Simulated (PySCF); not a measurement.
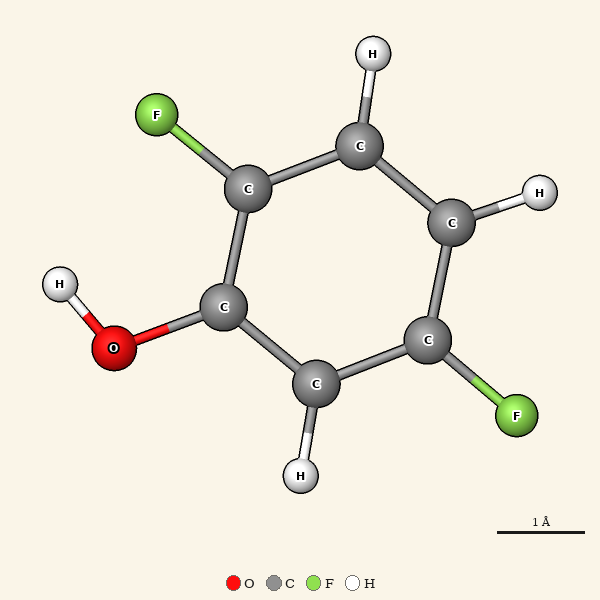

The structure as given in the input (ball-and-stick view, seen on its broad side). Bond lengths as drawn: C–C 1.38 to 1.40 Å, C–F 1.35 to 1.36 Å, C–H 1.08 Å, C–O 1.35 Å and H–O 0.97 Å.

## Run report: C6H4F2O, NMR shielding calculation

The run: NMR shielding calculation of C6H4F2O (2,5-difluorophenol). Method and program: GIAO BHandHLYP/IGLO-II NMR shielding, non-relativistic, gas phase (PySCF 2.14.0).

The geometry comes from this level: GFN2-xTB. It belongs to a series of runs on one base structure; here: BHandHLYP/IGLO-II; level_shift 0.1; aux def2-qzvpp-jkfit. Figures and captions count atoms from 1; the log counts them from 0 in places.

## Input file
```
{"job": {"kind": "nmr", "xc": "BHandHLYP", "basis": "IGLO-II", "pop": false, "scf": {"level_shift": 0.1, "aux": "def2-qzvpp-jkfit"}}, "charge": 0, "multiplicity": 1}
O      2.434708    -0.471019    -0.268647
C      1.122814    -0.185351    -0.139066
C      0.629568     1.030289    -0.598564
C     -0.717566     1.305178    -0.457591
F     -1.180072     2.486391    -0.906865
C     -1.605534     0.418058     0.124810
C     -1.120557    -0.794027     0.584476
C      0.221828    -1.075835     0.447948
F      0.715846    -2.261995     0.894367
H      2.615849    -1.347669     0.098896
H      1.295794     1.741760    -1.056705
H     -2.647580     0.675024     0.213228
H     -1.769489    -1.520318     1.045986
```

The first line tells a small driver script what to run in PySCF; the rest is the geometry in Å.

Command:
```bash
OMP_NUM_THREADS=1 python <driver script> task.json out
```

## The program's output
```
final grid: 123152 points
cycle   1  E = -505.6872073331  dE =  2.076e+00  |g| = 8.692e-01  |ddm| = 3.226e+00
cycle   2  E = -505.7225633526  dE = -3.536e-02  |g| = 8.426e-01  |ddm| = 8.997e-01
cycle   3  E = -505.8282126198  dE = -1.056e-01  |g| = 6.022e-02  |ddm| = 4.059e-01
cycle   4  E = -505.8290330777  dE = -8.205e-04  |g| = 2.594e-02  |ddm| = 6.630e-02
cycle   5  E = -505.8291839022  dE = -1.508e-04  |g| = 7.970e-03  |ddm| = 2.471e-02
cycle   6  E = -505.8291982132  dE = -1.431e-05  |g| = 1.697e-03  |ddm| = 6.544e-03
cycle   7  E = -505.8291992043  dE = -9.911e-07  |g| = 7.976e-04  |ddm| = 2.090e-03
cycle   8  E = -505.8291994248  dE = -2.205e-07  |g| = 1.939e-04  |ddm| = 8.286e-04
cycle   9  E = -505.8291994521  dE = -2.737e-08  |g| = 8.743e-05  |ddm| = 3.453e-04
cycle  10  E = -505.8291994575  dE = -5.420e-09  |g| = 3.824e-05  |ddm| = 1.326e-04
cycle  11  E = -505.8291994592  dE = -1.618e-09  |g| = 1.585e-05  |ddm| = 8.114e-05
cycle  12  E = -505.8291994595  dE = -3.772e-10  |g| = 9.411e-06  |ddm| = 4.302e-05
level shift removed, Fock matrix diagonalised once more
converged SCF energy = -505.8291994595

GIAO shielding tensors (ppm)
atom      isotropic    diamagn.    paramagn.     s11        s22        s33       span
  0 O      244.864     385.462    -140.598    197.756    237.028    299.807    102.051
  1 C       34.429     254.611    -220.183    -37.192     13.395    127.084    164.276
  2 C       77.718     256.179    -178.461     11.315     59.663    162.176    150.861
  3 C       19.499     251.571    -232.072    -73.238     39.816     91.919    165.157
  4 F      316.416     472.447    -156.031    243.694    332.981    372.571    128.877
  5 C       76.349     255.676    -179.326     -4.486     63.112    170.421    174.907
  6 C       65.233     256.687    -191.453    -22.797     46.630    171.867    194.664
  7 C       33.613     254.684    -221.071    -29.409     37.833     92.414    121.823
  8 F      358.058     473.165    -115.107    303.857    345.563    424.753    120.896
  9 H       27.192      30.536      -3.344     17.104     28.010     36.462     19.358
 10 H       25.255      30.777      -5.522     21.492     25.803     28.471      6.978
 11 H       25.589      30.524      -4.935     21.980     26.881     27.906      5.926
 12 H       24.990      30.944      -5.954     21.687     25.594     27.689      6.002
```

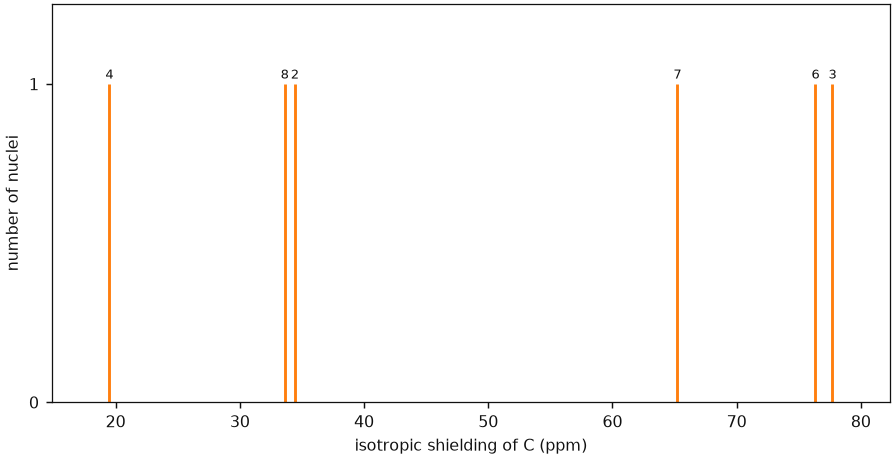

Isotropic shieldings of the carbon nuclei in this fixed geometry, labelled by atom number; shielding grows to the right, so chemical shift grows to the left. The least shielded is C4 (19.5 ppm), the most shielded C3 (77.7 ppm).

## Summary

| quantity | value |
| --- | --- |
| outcome | converged |
| total energy | −505.829199 hartree |
| HOMO | −7.89 eV |
| LUMO | 0.38 eV |
| dipole moment | 1.44 D |
| isotropic shielding, O | 244.9 ppm |
| isotropic shielding, C | 19.5 to 77.7 ppm |
| isotropic shielding, F | 316.4 to 358.1 ppm |
| isotropic shielding, H | 25.0 to 27.2 ppm |
| hardware | 1 CPU thread, shared host |
| wall time | 24 s |
| peak memory | 0.78 GiB |

## Notes

Settings chosen away from the usual ones: BHandHLYP/IGLO-II; level_shift 0.1; aux def2-qzvpp-jkfit.

Hardware: one thread of AMD EPYC 9R14. The machine was shared with other jobs.
